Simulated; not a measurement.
# NiSi₂/AlP/CoSi₂, plane by plane

A film of AlP between NiSi₂ and CoSi₂, with empty space beyond the electrodes. The picture shows the structure after relaxing the atoms with PBE.

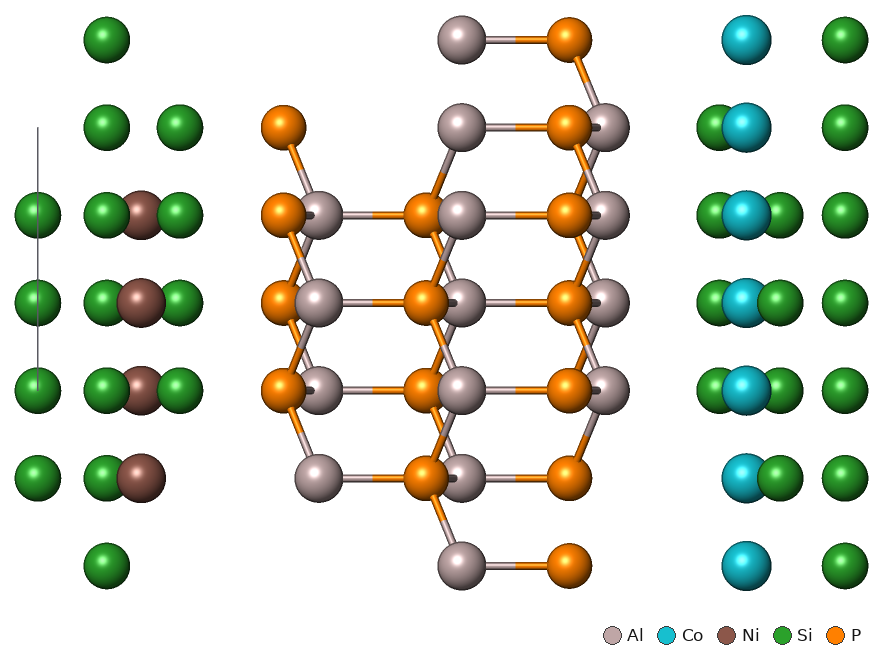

AlP has the zinc-blende structure here. Left to right the picture shows four planes of NiSi₂, six planes that each hold Al or P, and four planes of CoSi₂. From its first to its last plane the AlP film measures 7.15 Å. Next to it the electrodes' nearest planes stand 2.30 Å away on the left and 2.54 Å on the right. To share one net in the plane, the materials are stretched (+) or compressed (−) along the interface: NiSi₂ by +1.5 % and CoSi₂ by +2.8 %.

```
plane  atoms  distance to the next (Å)
    1   1 Si                      1.53
    2   1 Si                      0.76
    3   1 Ni                      0.86
    4   1 Si                      2.30
    5    1 P                      0.78
    6   1 Al                      2.38
    7    1 P                      0.79
    8   1 Al                      2.39
    9    1 P                      0.80
   10   1 Al                      2.54
   11   1 Si                      0.60
   12   1 Co                      0.75
   13   1 Si                      1.44
   14   1 Si
```

Cost of the run (relaxation of atoms, PBE, Al3CoSi6NiP3, 14 atoms, k-mesh 8×8×1, cutoff 420 eV): 13 s of wall time on 8 threads of Arm Neoverse V1, shared host.
